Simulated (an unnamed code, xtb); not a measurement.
## Ligand exchange: CH2BrI + NaCl → CH2ClI + NaBr

Gas-phase species: CH2BrI (bromoiodomethane) `BrCI`, singlet; NaCl, singlet; CH2ClI (chloroiodomethane) `ClCI`, singlet; NaBr, singlet. The partners trade Br for Cl: C–Br and Na–Cl bonds give way to C–Cl and Na–Br.

Shapes, held fixed at every level: PBE0-D4/def2-TZVP. Programs: unnamed code, xtb 6.7.1. The zero-point and thermal change to 298 K, harmonic and unscaled (PBE0-D4/def2-TZVP), is +1.0 kJ/mol.

```
                level                    kind  ΔH(298 K) (kJ/mol)  less CCSD(T)/def2-TZVPP
             GFN2-xTB          semi-empirical               -48.6                    -36.8
        HF/def2-TZVPP            Hartree–Fock               -22.9                    -11.1
 r2SCAN-D4/def2-TZVPP                meta-GGA               -15.4                     -3.6
  B3LYP-D4/def2-TZVPP           global hybrid               -13.7                     -1.9
r2SCAN0-D4/def2-TZVPP           global hybrid               -17.5                     -5.7
   wB97M-V/def2-TZVPP  range-separated hybrid               -15.5                     -3.7
   wB97X-V/def2-TZVPP  range-separated hybrid               -15.4                     -3.6
         MP2/def2-SVP     perturbation theory               -21.8                    -10.0
   CCSD(T)/def2-TZVPP   coupled cluster or CI               -11.8                      0.0
```

The highest level, CCSD(T)/def2-TZVPP, gives ΔH(298 K) = -11.8 kJ/mol; the levels span -48.6 to -11.8. The column of differences is taken from that level and isn't an error. No measured value is set beside it here. For atoms past krypton def2 sets carry core potentials with scalar relativity. Relativity is left out for Br. Outer-core shells of Br, I, Na are correlated, in sets that cover them unevenly. Sets without diffuse functions underbind ionic bonds of s-block metals.

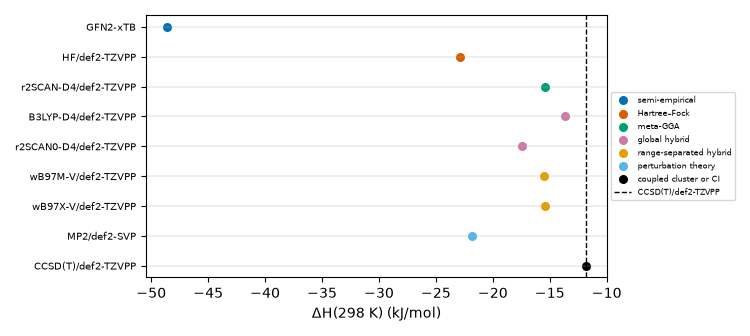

The values of the table, level by level.

Cost: PBE0-D4/def2-TZVP vibrational analysis in the unnamed code (4 runs, 2 to 5 atoms), 4.3 to 32 s each on 2 to 4 threads. Each time covers all that its run computed. Some hosts were shared, so the times are rough. The unnamed code was a development build.
